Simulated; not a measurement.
# TaI: geometry relaxation (part 1 of 2)

System: TaI (4 atoms in the cell).
Method: DFT PBE, scalar-relativistic, plane waves, PAW, no spin polarisation.

The structure was made by swapping elements on the sites of another compound; it need not be a known phase. It belongs to a series of runs on one base structure; here: hexagonal BN type (P6_3/mmc, No. 194).

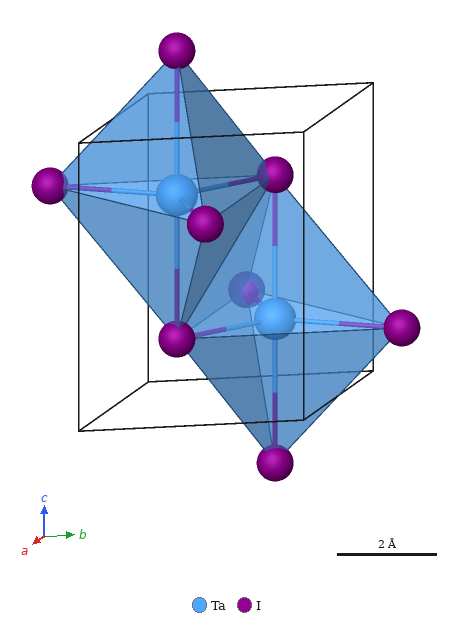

Figure 1. The structure as given in the input (polyhedral view of the cell of the calculation, seen slightly off an axis; polyhedra are completed across the faces of the cell).

**Results in brief**

| quantity | value |
| --- | --- |
| outcome | converged |
| space group (tolerance 0.01 Å) | P6₃/mmc (194) |
| electrons treated | 60 |
| free energy | −34883.4700 eV |
| Fermi energy | 12.534 eV |
| gap on the k-point mesh | none (metallic) |
| pressure | 0.00 GPa |
| final volume | 112.32 Å³ |
| largest force (length of the vector) at the end | under 0.001 eV/Å |
| final cell | a = 4.726 Å, b = 4.726 Å, c = 5.807 Å, α = 90.00°, β = 90.00°, γ = 120.00° |
| hardware | 1 thread of Intel Xeon @ 2.50GHz (Skylake/Cascade Lake), 192 GiB of memory available, shared host |
| wall time | 42 s |
| peak memory | 0.47 GiB |

Spin–orbit coupling is left out, which matters for Ta.

**The input**
```yaml
crystal:
  lattice:
    - [4.6891570718, 0.0, 0.0]
    - [-2.3445785359, 4.0609291465, 0.0]
    - [0.0, 0.0, 6.0194058602]
  atoms:
    - { symbol: Ta, position: [0.3333333333, 0.6666666667, 0.25] }
    - { symbol: Ta, position: [0.6666666667, 0.3333333333, 0.75] }
    - { symbol: I, position: [0.3333333333, 0.6666666667, 0.75] }
    - { symbol: I, position: [0.6666666667, 0.3333333333, 0.25] }
basis:
  ecutwfc: 420
kpoints:
  mp_grid: { grid: [6, 6, 4] }
hamiltonian:
  xc: pbe
scf:
  occupations: { method: gaussian, width: 0.1 }
  lower_state_search: "off"
output:
  forces: true
  stress: true
  eigenvalues: true
relax:
  adjacent_minimum: "off"
  f_tol: 0.04
  max_steps: 70
  cell: { stress_tol: 0.4 }
```

Run as:
```bash
dft run input.yaml --threads 1 --pin off --max-ram 2560MiB --backend cpu --events-out ev --progress --plain --runs-dir out
```

**Log**
```
Engine: dft, x86_64-unknown-linux-gnu
Pseudopotentials: kind: paw
Pseudopotential: Ta, paw, valence charge 13, recommended cutoff 420 eV (normal), Ta.paw
Pseudopotential: I, paw, valence charge 17, recommended cutoff 420 eV (normal), I.paw
Functional definition: PBE
  parameter kappa = 0.804
  parameter beta = 0.06672455060314922
  exchange = pbe_x(kappa = kappa, mu = beta*pi^2/3)
  correlation = pbe_c(beta = beta)
Crystal: 4 atoms, lattice volume = 114.624 Å³
Basis set: ecut = 420 eV, 2223 PW (Γ), exchange–correlation on 64×64×90 points (8 copies of the dense FFT grid, shifted against one another)
Bands: 36, of which v1, the nominal top of the filled ones, is band 30 counted from 1 (29 counted from 0)
Symmetry: 24 space group operations
Space group: P63/mmc (ITA 194), of the structure as read, at distance tolerance 4.9e-5 Å
k-points: 21 of 144
Non-local potential: Ta, projectors of the file, l = 0: 3, l = 1: 2, l = 2: 2, l = 3: 1
Non-local potential: I, projectors of the file, l = 0: 2, l = 1: 2, l = 2: 2, l = 3: 2
PAW form: soft (Blöchl's): semilocal exchange-correlation on the pseudo side does not see the compensation charge
PAW one-centre angular grid: Ta, 590 points (default); XC on 64 Gauss nodes
PAW one-centre angular grid: I, 590 points (default); XC on 64 Gauss nodes
Initial density: superposition of atomic densities (neutral atoms: chi_scale 0, normalization atom), corrected by the library's trained network
Initial wavefunctions: pseudopotential atomic-orbital guess
Functional: x = pbe(κ = 0.804, μ = 0.2195149727645171), c = pbe(β = 0.06672455060314922)
SCF iter   1: F=—  HF=-34883.411452 eV  |F-HF|=—  |Δ(HF+E_count)|=         —  Δρ=5.07e-3  dr2=2.64e-2  ethr=1.77e-3  ⟨swp⟩=6.4  Hψ=3369  notcnv=0
preconditioner: auto → LDOS  [metal: Δε(μ)=0.067 eV  Ē_g=6.946 eV  σ=0.100 eV  W_gap=0.36  n_scr=22 (ndim 8)  ℏωp=17.0 eV  f_vac=0.042  D(μ)=5.60/eV (n_scr^D=52)  β→1.0]
SCF iter   2: F=—  HF=-34883.410807 eV  |F-HF|=—  |Δ(HF+E_count)|=   6.44e-4  Δρ=2.21e-3  dr2=4.12e-3  ethr=4.41e-5  ⟨swp⟩=2.0  Hψ=1206  notcnv=0  defer=7
SCF iter   3: F=—  HF=-34883.410436 eV  |F-HF|=—  |Δ(HF+E_count)|=   3.72e-4  Δρ=4.36e-4  dr2=2.08e-4  ethr=6.87e-6  ⟨swp⟩=2.0  Hψ=1375  notcnv=0  defer=8
SCF iter   4: F=—  HF=-34883.410514 eV  |F-HF|=—  |Δ(HF+E_count)|=   7.83e-5  Δρ=8.34e-5  dr2=7.28e-6  ethr=3.47e-7  ⟨swp⟩=2.0  Hψ=1035  notcnv=0  defer=8
SCF iter   5: F=—  HF=-34883.410519 eV  |F-HF|=—  |Δ(HF+E_count)|=   5.43e-6  Δρ=1.46e-5  dr2=2.38e-7  ethr=1.21e-8  ⟨swp⟩=2.0  Hψ=1107  notcnv=0  defer=8
SCF iter   6: F=-34883.410519 eV  HF=-34883.410519 eV  |F-HF|=6.92e-9  |Δ(HF+E_count)|=   4.61e-8  Δρ=3.72e-6  dr2=1.93e-8  ethr=1.67e-10  ⟨swp⟩=8.8  Hψ=3297  notcnv=0
SCF 1 converged in 6 iterations: F = -34883.410519 eV  dr2 = 1.93e-8
  greatest PAW one-centre occupation: 0.999 electrons in one spin orbital (limit 2), on the Ta atom at site 1 (counted from 0), in its partial waves of l = 0
relax step   1: F+E_penalty+E_count = -34883.41051937 eV  Δ(F+E_penalty+E_count) = +0.000e0 eV  max|allowed force component| = 7.401e-17 eV/Å  Δτ_max = 0.0000 Å  P = -1.097 GPa  Ω = 114.624 Å³  (6 SCF iters, dr2 threshold 1.00e-7 eV, accepted)
Crystal: 4 atoms, lattice volume = 109.789 Å³
Basis set: ecut = 420 eV, 2173 PW (Γ), exchange–correlation on 64×64×90 points (8 copies of the dense FFT grid, shifted against one another)
Initial density: handed on by an earlier stage of this run
Initial wavefunctions: those handed on with the density
iter 1 solved again at ethr=6.84e-5 eV; its pass at ethr=3.10e-3 eV (dr2=4.10e-2 eV) is discarded
SCF iter   1: F=—  HF=-34883.467190 eV  |F-HF|=—  |Δ(HF+E_count)|=         —  Δρ=4.75e-3  dr2=4.29e-2  ethr=6.84e-5  ⟨swp⟩=1.9  Hψ=4275  notcnv=0
preconditioner: auto → LDOS  [metal: Δε(μ)=0.038 eV  Ē_g=7.091 eV  σ=0.100 eV  W_gap=0.21  n_scr=22 (ndim 8)  ℏωp=17.4 eV  f_vac=0.035  D(μ)=5.58/eV (n_scr^D=52)  β→1.0]
SCF iter   2: F=—  HF=-34883.454315 eV  |F-HF|=—  |Δ(HF+E_count)|=   1.29e-2  Δρ=2.22e-3  dr2=4.50e-3  ethr=6.84e-5  ⟨swp⟩=2.0  Hψ=1085  notcnv=0
SCF iter   3: F=—  HF=-34883.454065 eV  |F-HF|=—  |Δ(HF+E_count)|=   2.50e-4  Δρ=7.01e-4  dr2=8.51e-4  ethr=7.51e-6  ⟨swp⟩=2.0  Hψ=1090  notcnv=0
SCF iter   4: F=—  HF=-34883.453991 eV  |F-HF|=—  |Δ(HF+E_count)|=   7.42e-5  Δρ=2.84e-4  dr2=1.69e-4  ethr=1.42e-6  ⟨swp⟩=2.3  Hψ=1017  notcnv=0
SCF iter   5: F=—  HF=-34883.453957 eV  |F-HF|=—  |Δ(HF+E_count)|=   3.40e-5  Δρ=4.70e-5  dr2=4.51e-6  ethr=2.81e-7  ⟨swp⟩=2.0  Hψ=970  notcnv=0
SCF iter   6: F=-34883.453957 eV  HF=-34883.453957 eV  |F-HF|=5.33e-9  |Δ(HF+E_count)|=   2.34e-7  Δρ=6.88e-6  dr2=5.88e-8  ethr=6.67e-10  ⟨swp⟩=5.8  Hψ=4015  notcnv=0
SCF 2 converged in 6 iterations: F = -34883.453957 eV  dr2 = 5.88e-8
relax step   2: F+E_penalty+E_count = -34883.45395729 eV  Δ(F+E_penalty+E_count) = -4.344e-2 eV  max|allowed force component| = 8.211e-17 eV/Å  Δτ_max = 0.0000 Å  P = +1.875 GPa  Ω = 109.789 Å³  energy of the carried Pulay correction = +8.419e-4 eV  (6 SCF iters, dr2 threshold 4.00e-7 eV, accepted)
Crystal: 4 atoms, lattice volume = 112.682 Å³
iter 1 solved again at ethr=2.37e-5 eV; its pass at ethr=3.10e-3 eV (dr2=1.42e-2 eV) is discarded
SCF iter   1: F=—  HF=-34883.473283 eV  |F-HF|=—  |Δ(HF+E_count)|=         —  Δρ=2.40e-3  dr2=1.40e-2  ethr=2.37e-5  ⟨swp⟩=1.6  Hψ=4079  notcnv=0
preconditioner: auto → LDOS  [metal: Δε(μ)=0.017 eV  Ē_g=7.036 eV  σ=0.100 eV  W_gap=0.09  n_scr=22 (ndim 8)  ℏωp=17.1 eV  f_vac=0.040  D(μ)=6.85/eV (n_scr^D=72)  β→1.0]
SCF iter   2: F=—  HF=-34883.469506 eV  |F-HF|=—  |Δ(HF+E_count)|=   3.78e-3  Δρ=8.71e-4  dr2=1.08e-3  ethr=2.33e-5  ⟨swp⟩=2.0  Hψ=986  notcnv=0
SCF iter   3: F=—  HF=-34883.469504 eV  |F-HF|=—  |Δ(HF+E_count)|=   2.10e-6  Δρ=3.70e-4  dr2=2.96e-4  ethr=1.80e-6  ⟨swp⟩=2.2  Hψ=1131  notcnv=0
SCF iter   4: F=—  HF=-34883.469458 eV  |F-HF|=—  |Δ(HF+E_count)|=   4.62e-5  Δρ=9.82e-5  dr2=9.30e-6  ethr=4.93e-7  ⟨swp⟩=2.2  Hψ=1138  notcnv=0
SCF iter   5: F=-34883.469458 eV  HF=-34883.469458 eV  |F-HF|=2.59e-7  |Δ(HF+E_count)|=   4.27e-7  Δρ=1.86e-5  dr2=2.08e-7  ethr=6.67e-10  ⟨swp⟩=6.9  Hψ=4246  notcnv=0
SCF 3 converged in 5 iterations: F = -34883.469458 eV  dr2 = 2.08e-7
relax step   3: F+E_penalty+E_count = -34883.46945850 eV  Δ(F+E_penalty+E_count) = -1.550e-2 eV  max|allowed force component| = 5.551e-17 eV/Å  Δτ_max = 0.0000 Å  P = -0.252 GPa  Ω = 112.682 Å³  energy of the carried Pulay correction = +3.216e-4 eV  (5 SCF iters, dr2 threshold 4.00e-7 eV, accepted)
Crystal: 4 atoms, lattice volume = 112.316 Å³
iter 1 solved again at ethr=2.78e-7 eV; its pass at ethr=3.10e-3 eV (dr2=1.67e-4 eV) is discarded
SCF iter   1: F=—  HF=-34883.470379 eV  |F-HF|=—  |Δ(HF+E_count)|=         —  Δρ=3.52e-4  dr2=2.33e-4  ethr=2.78e-7  ⟨swp⟩=3.0  Hψ=4105  notcnv=0
preconditioner: auto → LDOS  [metal: Δε(μ)=0.009 eV  Ē_g=7.039 eV  σ=0.100 eV  W_gap=0.05  n_scr=22 (ndim 8)  ℏωp=17.2 eV  f_vac=0.038  D(μ)=6.59/eV (n_scr^D=72)  β→1.0]
SCF iter   2: F=—  HF=-34883.470320 eV  |F-HF|=—  |Δ(HF+E_count)|=   5.94e-5  Δρ=1.47e-4  dr2=2.35e-5  ethr=2.78e-7  ⟨swp⟩=2.0  Hψ=1023  notcnv=0
SCF iter   3: F=—  HF=-34883.470318 eV  |F-HF|=—  |Δ(HF+E_count)|=   1.16e-6  Δρ=5.78e-5  dr2=5.72e-6  ethr=3.92e-8  ⟨swp⟩=2.0  Hψ=1040  notcnv=0
SCF iter   4: F=—  HF=-34883.470318 eV  |F-HF|=—  |Δ(HF+E_count)|=   8.18e-7  Δρ=2.02e-5  dr2=8.94e-7  ethr=9.54e-9  ⟨swp⟩=2.0  Hψ=878  notcnv=0
SCF iter   5: F=-34883.470317 eV  HF=-34883.470317 eV  |F-HF|=3.65e-9  |Δ(HF+E_count)|=   1.55e-7  Δρ=3.08e-6  dr2=1.30e-8  ethr=6.67e-10  ⟨swp⟩=7.0  Hψ=3226  notcnv=0
SCF 4 converged in 5 iterations: F = -34883.470317 eV  dr2 = 1.30e-8
relax step   4: F+E_penalty+E_count = -34883.47031745 eV  Δ(F+E_penalty+E_count) = -8.589e-4 eV  max|allowed force component| = 7.401e-17 eV/Å  Δτ_max = 0.0000 Å  P = -0.002 GPa  Ω = 112.316 Å³  energy of the carried Pulay correction = +3.855e-4 eV  (5 SCF iters, dr2 threshold 4.00e-7 eV, accepted)
Basis set: ecut = 420 eV, 2173 PW (Γ), exchange–correlation on 64×64×80 points (8 copies of the dense FFT grid, shifted against one another)
Initial wavefunctions: pseudopotential atomic-orbital guess (no wavefunctions were taken with the density)
iter 1 solved again at ethr=3.82e-8 eV; its pass at ethr=3.10e-3 eV (dr2=2.29e-5 eV) is discarded
SCF iter   1: F=—  HF=-34883.468407 eV  |F-HF|=—  |Δ(HF+E_count)|=         —  Δρ=2.65e-4  dr2=2.67e-6  ethr=3.82e-8  ⟨swp⟩=4.1  Hψ=5654  notcnv=0
preconditioner: auto → LDOS  [metal: Δε(μ)=0.009 eV  Ē_g=7.043 eV  σ=0.100 eV  W_gap=0.05  n_scr=22 (ndim 8)  ℏωp=17.2 eV  f_vac=0.039  D(μ)=6.61/eV (n_scr^D=72)  β→1.0]
SCF iter   2: F=—  HF=-34883.470016 eV  |F-HF|=—  |Δ(HF+E_count)|=   1.61e-3  Δρ=1.04e-5  dr2=2.44e-7  ethr=4.44e-9  ⟨swp⟩=2.9  Hψ=1067  notcnv=0
SCF iter   3: F=—  HF=-34883.470016 eV  |F-HF|=—  |Δ(HF+E_count)|=   3.59e-8  Δρ=4.17e-6  dr2=4.98e-8  ethr=4.06e-10  ⟨swp⟩=2.0  Hψ=1030  notcnv=0
SCF iter   4: F=—  HF=-34883.470017 eV  |F-HF|=—  |Δ(HF+E_count)|=   6.40e-8  Δρ=1.81e-6  dr2=7.16e-9  ethr=8.30e-11  ⟨swp⟩=2.0  Hψ=987  notcnv=0
SCF iter   5: F=-34883.470017 eV  HF=-34883.470017 eV  |F-HF|=7.28e-12  |Δ(HF+E_count)|=  4.58e-10  Δρ=4.77e-7  dr2=4.18e-10  ethr=4.27e-12  ⟨swp⟩=6.6  Hψ=3060  notcnv=0
SCF 5 converged in 5 iterations: F = -34883.470017 eV  dr2 = 4.18e-10
relax step   5: F+E_penalty+E_count = -34883.47001654 eV  Δ(F+E_penalty+E_count) = +3.009e-4 eV  max|allowed force component| = 5.551e-17 eV/Å  Δτ_max = 0.0000 Å  P = -0.003 GPa  Ω = 112.316 Å³  stress off target by 8.27e-2 GPa  SCF on the basis re-selected at this cell (its energy is not comparable with the rows above)  (5 SCF iters)
```

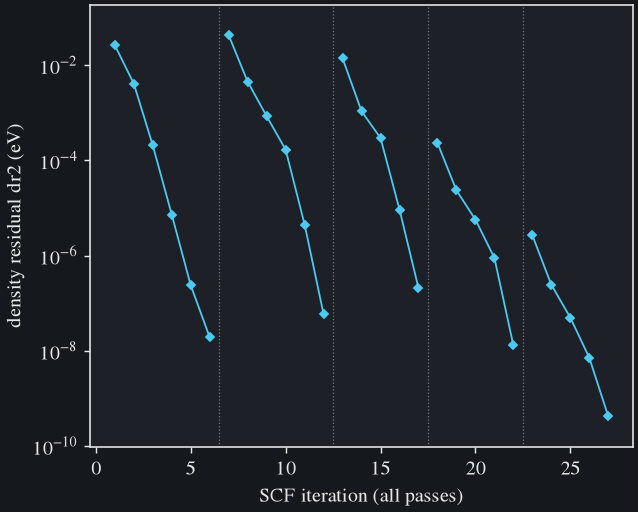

Figure 2. Convergence of the self-consistent field: density residual dr2 against the SCF iteration. The dotted lines part the SCF passes of the relaxation: geometry steps, rejected trials and re-solves on a re-selected basis. The 5 passes take 5 to 6 iterations each, 27 in all.
